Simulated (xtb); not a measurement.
# One shape, several levels: C2H3FSi (SMILES FC1=C[SiH2]1)

Aim: a comparison of 4 runs (GFN-FF, GFN2-xTB, GFN0-xTB, GFN1-xTB) of C2H3FSi. 

The results are computed with xtb 6.7.1.

3 further runs of the same task are left out: 1 that didn't finish, 2 set aside as unsound or not needed.

## 1. The system as given

The species is C2H3FSi (7 atoms), meant as a singlet with charge 0. As SMILES, `FC1=C[SiH2]1`. The shape was relaxed beforehand at GFN2-xTB.

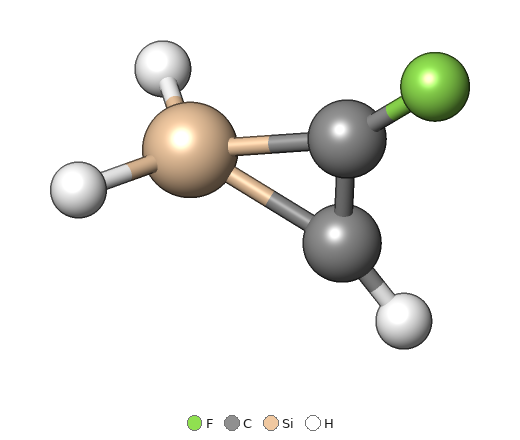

Viewed from a chosen angle; fluorine green, carbon grey, silicon light orange, hydrogen white.

## 2. Energy and forces at GFN-FF (run 1)

File mol.xyz:

```xyz
7
C2H3FSi
F     -0.10680500    -2.30483300     0.16748900
C     -0.05366100    -0.96407600     0.10479200
C     -0.34941600     0.02716300     0.94747400
Si     0.28108500     0.68351400    -0.69463800
H     -0.72005500     0.12093000     1.95211700
H     -0.63803700     1.20598400    -1.69351200
H      1.64799000     1.16331900    -0.82952200
```

Run with:

```
$ xtb mol.xyz --gff -u 0 --grad --parallel 1 | tee xtb.out
```

What it wrote:

```text
* xtb version 6.7.1
[...]
         ::                     SUMMARY                     ::
         :::::::::::::::::::::::::::::::::::::::::::::::::::::
         :: total energy              -1.091004785420 Eh    ::
         :: gradient norm              0.055731046222 Eh/a0 ::
         ::.................................................::
         :: bond energy               -1.160433412566 Eh    ::
         :: angle energy               0.057418635612 Eh    ::
         :: torsion energy             0.001369213271 Eh    ::
         :: repulsion energy           0.037192859637 Eh    ::
         :: electrostat energy        -0.024058710486 Eh    ::
         :: dispersion energy         -0.002491844408 Eh    ::
         :: HB energy                  0.000000000000 Eh    ::
         :: XB energy                  0.000000000000 Eh    ::
         :: bonded atm energy         -0.000001526480 Eh    ::
         :: external energy            0.000000000000 Eh    ::
         :: add. restraining           0.000000000000 Eh    ::
         :: total charge               0.000000000000 e     ::
[...]
molecular dipole:
                 x           y           z       tot (Debye)
 q only:        0.075       1.310      -0.123       3.351
           -------------------------------------------------
          | TOTAL ENERGY               -1.091004785420 Eh   |
          | GRADIENT NORM               0.055731046222 Eh/α |
           -------------------------------------------------
########################################################################
[WARNING] Runtime exception occurred
-1- gfnff_setup: Could not read topology file.
########################################################################
[...]
```

Standard error:

```text
normal termination of xtb
```

Wall time 0.013 s (1 thread of Arm Neoverse V2, shared host).

## 3. Energy and forces at GFN2-xTB (run 2)

File mol.coord:

```
$coord
     -0.201832198741     -4.355503133000      0.316508338887  f
     -0.101404593574     -1.821839603325      0.198028180052  c
     -0.660300543562      0.051330630723      1.790466370204  c
      0.531173667740      1.291654262347     -1.312675575758  si
     -1.360706744667      0.228524580251      3.688966493226  h
     -1.205715187378      2.278979470681     -3.200273868767  h
      3.114249756122      2.198354305574     -1.567569394352  h
$end
```

Run with:

```
$ xtb mol.coord --gfn 2 --json --grad | tee mol.out
```

What it wrote:

```text
* xtb version 6.7.1
[...]
          :  # basis functions                  25          :
[...]
          :  # electrons                        22          :
[...]
          :  Hamiltonian                  GFN2-xTB          :
[...]
          :  net charge                          0          :
          :  unpaired electrons                  0          :
[...]
   *** convergence criteria satisfied after 13 iterations ***
[...]
         ::                     SUMMARY                     ::
         :::::::::::::::::::::::::::::::::::::::::::::::::::::
         :: total energy             -12.158495880150 Eh    ::
         :: gradient norm              0.000614220136 Eh/a0 ::
         :: HOMO-LUMO gap              3.881169927735 eV    ::
         ::.................................................::
         :: SCC energy               -12.285202996408 Eh    ::
         :: -> isotropic ES            0.021163873459 Eh    ::
         :: -> anisotropic ES          0.001851257867 Eh    ::
         :: -> anisotropic XC          0.001564787602 Eh    ::
         :: -> dispersion             -0.003285556309 Eh    ::
         :: repulsion energy           0.126707116259 Eh    ::
         :: add. restraining           0.000000000000 Eh    ::
         :: total charge              -0.000000000000 e     ::
         :::::::::::::::::::::::::::::::::::::::::::::::::::::
[...]
        11        2.0000           -0.3699003             -10.0655 (HOMO)
        12                         -0.2272699              -6.1843 (LUMO)
[...]
     #   Z          covCN         q      C6AA      α(0)
     1   9          0.784    -0.213    11.376     3.984
     2   6          2.644     0.057    26.704     8.454
     3   6          2.785    -0.159    32.097     9.280
     4  14          3.598     0.399   100.661    19.271
     5   1          0.926     0.049     2.335     2.389
     6   1          0.921    -0.066     4.506     3.320
     7   1          0.920    -0.066     4.512     3.322
[...]
molecular dipole:
                 x           y           z       tot (Debye)
 q only:        0.161       1.048      -0.370
   full:        0.162       1.074      -0.369       2.915
molecular quadrupole (traceless):
[...]
          | TOTAL ENERGY              -12.158495880150 Eh   |
          | GRADIENT NORM               0.000614220136 Eh/α |
          | HOMO-LUMO GAP               3.881169927735 eV   |
           -------------------------------------------------
[...]
```

Standard error:

```text
normal termination of xtb
```

It took 0.021 s on 1 thread of Arm Neoverse V2, shared host.

## 4. Energy and gradient at GFN0-xTB (run 3)

File coord:

```
$coord
     -0.201832198741     -4.355503133000      0.316508338887  f
     -0.101404593574     -1.821839603325      0.198028180052  c
     -0.660300543562      0.051330630723      1.790466370204  c
      0.531173667740      1.291654262347     -1.312675575758  si
     -1.360706744667      0.228524580251      3.688966493226  h
     -1.205715187378      2.278979470681     -3.200273868767  h
      3.114249756122      2.198354305574     -1.567569394352  h
$end
```

Run with:

```
$ xtb coord --grad --gfn0 > coord.out
```

What it wrote:

```text
* xtb version 6.7.1
[...]
[WARNING] Please study the warnings concerning your input carefully
-1- prog_main_parseArguments: The use of '--gfn0' is discouraged, please use '--gfn 0' next time
########################################################################
[...]
          :  # basis functions                  28          :
[...]
          :  # electrons                        22          :
[...]
 Zeroth order Hamiltonian       ...        0 min,  0.000 sec ( 20.018%)
[...]
         ::                     SUMMARY                     ::
         :::::::::::::::::::::::::::::::::::::::::::::::::::::
         :: total energy             -11.473857680241 Eh    ::
         :: gradient norm              0.035768802627 Eh/a0 ::
         :: HOMO-LUMO gap              3.436736073644 eV    ::
         ::.................................................::
         :: H0 energy                -11.528211321873 Eh    ::
         :: repulsion energy           0.133978063307 Eh    ::
         :: electrostat energy        -0.065374642484 Eh    ::
         :: -> Gsolv                   0.000000000000 Eh    ::
         ::    -> Gsasa                0.000000000000 Eh    ::
         ::    -> Gshift               0.000000000000 Eh    ::
         :: dispersion energy         -0.001360050986 Eh    ::
         :: short-range corr.         -0.012889728205 Eh    ::
         :: add. restraining           0.000000000000 Eh    ::
         :: total charge              -0.000000000000 e     ::
         :::::::::::::::::::::::::::::::::::::::::::::::::::::
[...]
        11        2.0000           -0.3905803             -10.6282 (HOMO)
        12                         -0.2642826              -7.1915 (LUMO)
[...]
     #   Z          covCN         q      C6AA      α(0)
     1   9          0.784    -0.218    11.472     3.902
     2   6          2.644     0.102    27.195     8.504
     3   6          2.785    -0.401    41.997    10.581
     4  14          3.598     0.494   138.351    21.805
     5   1          0.926     0.198     1.110     1.647
     6   1          0.921    -0.087     5.133     3.543
     7   1          0.920    -0.087     5.131     3.543
[...]
          | TOTAL ENERGY              -11.473857680241 Eh   |
          | GRADIENT NORM               0.035768802627 Eh/α |
          | HOMO-LUMO GAP               3.436736073644 eV   |
           -------------------------------------------------
[...]
```

Standard error:

```text
normal termination of xtb
```

It took 0.017 s on 1 thread of Arm Neoverse V2, shared host.

## 5. Energy and gradient at GFN1-xTB (run 4)

File input.xyz:

```xyz
7

F     -0.10680500    -2.30483300     0.16748900
C     -0.05366100    -0.96407600     0.10479200
C     -0.34941600     0.02716300     0.94747400
Si     0.28108500     0.68351400    -0.69463800
H     -0.72005500     0.12093000     1.95211700
H     -0.63803700     1.20598400    -1.69351200
H      1.64799000     1.16331900    -0.82952200
```

Run with:

```
$ xtb input.xyz --grad --gfn 1 --json | tee out.txt
```

What it wrote:

```text
* xtb version 6.7.1
[...]
          :  # basis functions                  28          :
[...]
          :  # electrons                        22          :
[...]
          :  Hamiltonian                  GFN1-xTB          :
[...]
          :  net charge                          0          :
          :  unpaired electrons                  0          :
[...]
   *** convergence criteria satisfied after 10 iterations ***
[...]
         ::                     SUMMARY                     ::
         :::::::::::::::::::::::::::::::::::::::::::::::::::::
         :: total energy             -12.745680595932 Eh    ::
         :: gradient norm              0.062815504529 Eh/a0 ::
         :: HOMO-LUMO gap              4.074358649926 eV    ::
         ::.................................................::
         :: SCC energy               -12.863778649690 Eh    ::
         :: -> electrostatic           0.016724441577 Eh    ::
         :: repulsion energy           0.119903477091 Eh    ::
         :: dispersion energy         -0.001805423333 Eh    ::
         :: halogen bond corr.         0.000000000000 Eh    ::
         :: add. restraining           0.000000000000 Eh    ::
         :: total charge               0.000000000000 e     ::
         :::::::::::::::::::::::::::::::::::::::::::::::::::::
[...]
        11        2.0000           -0.4133912             -11.2489 (HOMO)
        12                         -0.2636612              -7.1746 (LUMO)
[...]
     #   Z sym  total        # sym  WBO       # sym  WBO       # sym  WBO
 ---------------------------------------------------------------------------
     1   9      1.107 --     2      0.943
     2   6      3.776 --     3      1.661     4      1.124     1      0.943
     3   6      3.931 --     2      1.661     4      1.166     5      0.961
     4  14      4.213 --     3      1.166     2      1.124     6      0.915
                             7      0.915
     5   1      0.996 --     3      0.961
     6   1      0.996 --     4      0.915
     7   1      0.996 --     4      0.915
 ---------------------------------------------------------------------------
[...]
          | TOTAL ENERGY              -12.745680595932 Eh   |
          | GRADIENT NORM               0.062815504529 Eh/α |
          | HOMO-LUMO GAP               4.074358649926 eV   |
           -------------------------------------------------
[...]
```

Standard error:

```text
normal termination of xtb
```

It took 0.017 s on 1 thread of Arm Neoverse V2, shared host.

## 6. Overview of the runs

```
run     level  energy (Eh)  dipole moment (D)  dispersion energy (kJ/mol)  largest force (eV/Å)  wall time
  1    GFN-FF    -1.091005               3.35                       -6.54                 1.937    0.013 s
  2  GFN2-xTB   -12.158496               2.92                       -8.63                 0.019    0.021 s
  3  GFN0-xTB   -11.473858               3.50                       -3.57                 1.319    0.017 s
  4  GFN1-xTB   -12.745681               2.98                       -4.74                 2.390    0.017 s
```

## 7. Outcome

```
                       quantity         value
            run 4: total energy  -12.74568 Eh
           run 4: dipole moment        2.98 D
             run 4: HOMO energy     -11.25 eV
             run 4: LUMO energy      -7.17 eV
           run 4: HOMO–LUMO gap       4.07 eV
       run 4: dispersion energy  -4.74 kJ/mol
run 4: largest force on an atom    2.390 eV/Å
```

**Reading.** The dipole moment (its size) runs from 2.92 D (GFN2-xTB) to 3.50 D (GFN0-xTB). Over runs 2, 3, 4 the HOMO–LUMO gap runs from 3.44 eV (GFN0-xTB) to 4.07 eV (GFN1-xTB). Force-field and semi-empirical energies have zeros of their own, so their totals don't compare. All runs together took 0.068 s, the longest 0.021 s.
